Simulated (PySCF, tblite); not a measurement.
**C₅H₁₁B₂NSi: geometry, infrared bands and NMR shifts**

What infrared bands and NMR shifts should C₅H₁₁B₂NSi (`C#C[C@@H]1BNCCB[SiH2]1`) show?

Computed with tblite 0.8.0 and PySCF 2.14.0, with density-fitted response routines of our own, on a single molecule in the gas phase. Atoms count from 0, in the outputs and in this text.

## (1) Starting geometry

20 atoms, charge 0, multiplicity 1; geometry from: force field or distance geometry start.

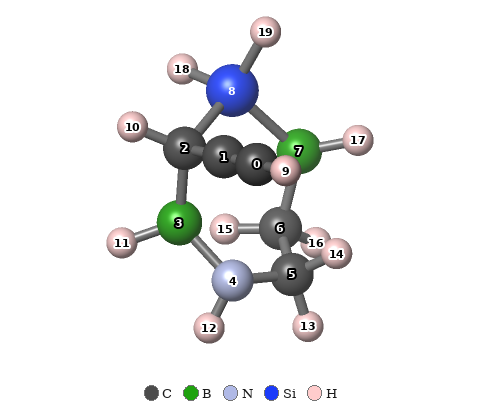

As it starts; carbon dark grey, boron green, nitrogen light blue, silicon blue, hydrogen pink, atoms numbered.

## (2) Geometry optimisation with GFN2-xTB

Job settings and geometry (Å):

```
{"job": {"kind": "relax", "xc": "GFN2-xTB", "basis": "xTB"}, "charge": 0, "multiplicity": 1}
C     -2.891500    -0.918000     0.632000
C     -2.195400    -0.062100     0.170000
C     -1.316900     0.961800    -0.391100
B     -0.299700     0.221100    -1.355300
N      0.134900    -1.235200    -1.191600
C      1.173000    -1.419800    -0.237900
C      1.956100    -0.145500     0.061900
B      1.194300     0.581000     1.256700
Si    -0.314400     1.784200     0.958700
H     -3.525900    -1.669600     1.046100
H     -1.919100     1.714300    -0.941300
H     -0.388000     0.564300    -2.481200
H      0.451500    -1.602000    -2.106900
H      1.911100    -2.171300    -0.604500
H      0.754700    -1.812900     0.717700
H      1.946600     0.532000    -0.814000
H      2.983200    -0.375800     0.411200
H      1.193400     0.028500     2.303100
H      0.231100     3.020000     0.390200
H     -1.084300     2.015800     2.173200
```

On the command line:

```
> OMP_NUM_THREADS=1 python probes_run.py task.json out
```

This one command runs all jobs of the session in turn.

**Question.** This job is followed by: GFN2-xTB harmonic vibrations, gas phase; GIAO PBE0/pcSseg-1 NMR shielding, non-relativistic, gas phase. What will the session give for the following? strongest single infrared mode (GFN2-xTB); zero-point energy (GFN2-xTB); ¹³C shifts against TMS (PBE0/pcSseg-1); ¹H shifts against TMS (PBE0/pcSseg-1); ¹¹B shifts against BF3·OEt2 (PBE0/pcSseg-1); ¹⁵N shifts against NH3 (PBE0/pcSseg-1); ²⁹Si shifts against TMS (PBE0/pcSseg-1).

As calculated:

```
                                   quantity                                                                  value
  strongest single infrared mode (GFN2-xTB)                                                  2102 cm⁻¹, 444 km/mol
               zero-point energy (GFN2-xTB)                                                          93.2 kcal/mol
     ¹³C shifts against TMS (PBE0/pcSseg-1)                                        91.6, 73.9, 46.9, 44.9, 4.3 ppm
      ¹H shifts against TMS (PBE0/pcSseg-1)  10.20, 5.53, 5.17, 4.95, 4.52, 4.50, 3.21, 2.23, 2.23, 2.10, 1.54 ppm
¹¹B shifts against BF3·OEt2 (PBE0/pcSseg-1)                                                        116.6, 37.2 ppm
     ¹⁵N shifts against NH3 (PBE0/pcSseg-1)                                                              150.1 ppm
    ²⁹Si shifts against TMS (PBE0/pcSseg-1)                                                              -74.6 ppm
```

**Reading.** Over 162 steps the energy fell by 1.572 eV; of the close pairs, B3–N4 changed most, 1.529 to 1.384 Å. No mode is imaginary among the 54: a minimum at this level. The strongest single mode, at 2102 cm⁻¹, moves mainly H18. Unscaled tight-binding wavenumbers are off by several per cent, some by more. Its intensities can rank the bands wrongly. At PBE0/pcSseg-1: Shielding is most anisotropic at C1 (span 301 ppm, paramagnetic term -167 ppm).

Wall time with 20 atoms in the input: PBE0/pcSseg-1 NMR shielding in PySCF, 52 s, on one thread of Arm Neoverse V1. The hosts were shared with other jobs.
